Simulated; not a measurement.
Consider ScCdC$_{4}$N$_{4}$.

```xyz
10
Lattice="7.9980 0.0000 0.0000 0.0000 7.9980 0.0000 0.0000 0.0000 3.7167" Properties=species:S:1:pos:R:3 pbc="T T T"
Sc    3.9990    3.9990    0.0000
Cd    0.0000    0.0000    0.0000
C     1.6370    6.3610    0.0000
C     6.3610    1.6370    0.0000
C     1.6370    1.6370    0.0000
C     6.3610    6.3610    0.0000
N     2.4645    5.5335    0.0000
N     5.5335    2.4645    0.0000
N     2.4645    2.4645    0.0000
N     5.5335    5.5335    0.0000
```

Space group P4/mmm; a structure generated by program, which may or may not match a known phase; computed without spin polarisation.

The calculation used DFT PBE, scalar-relativistic, plane waves, PAW.

### Predict the valence pseudo-density and electron localisation function between the atoms.

C–N (1.17 Å): the density is about 3.5 e/Å³ at the midpoint; the ELF peaks at about 0.85 between the atoms.
Sc–N (2.17 Å): the density is about 0.47 e/Å³ at the midpoint; the ELF peaks at about 0.90 in the valence shell of N, 0.7 Å from its nucleus, and is about 0.20 at the midpoint (no shared electron pair shows on this line).
Cd–C (2.32 Å): ρ at the midpoint is about 0.45 e/Å³; the ELF peaks at about 0.95 in the valence shell of C, 0.7 Å from its nucleus, and is about 0.20 at the midpoint.

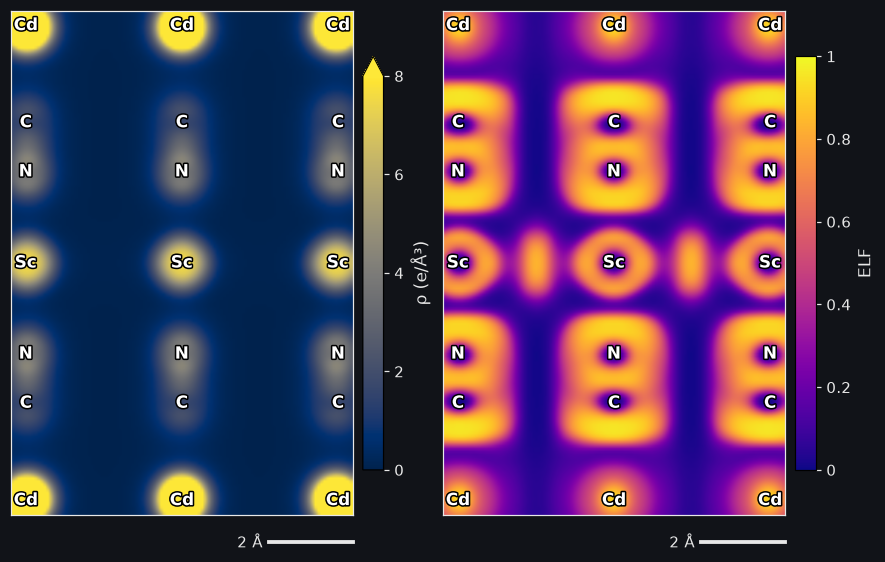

Computed valence pseudo-density and electron localisation function on the (110) plane of the conventional cell, in this order. 

Time and hardware: the PBE single point behind this (10 atoms in its input) took 3.8 min on one thread of Intel Xeon Platinum 8488C (Sapphire Rapids), with a peak memory of 1.3 GiB. Launch command: `dft run input.yaml --threads 1 --pin off --max-ram 2560MiB --backend cpu --events-out ev --progress --plain --runs-dir out`. The host was shared, and the program was a development build.
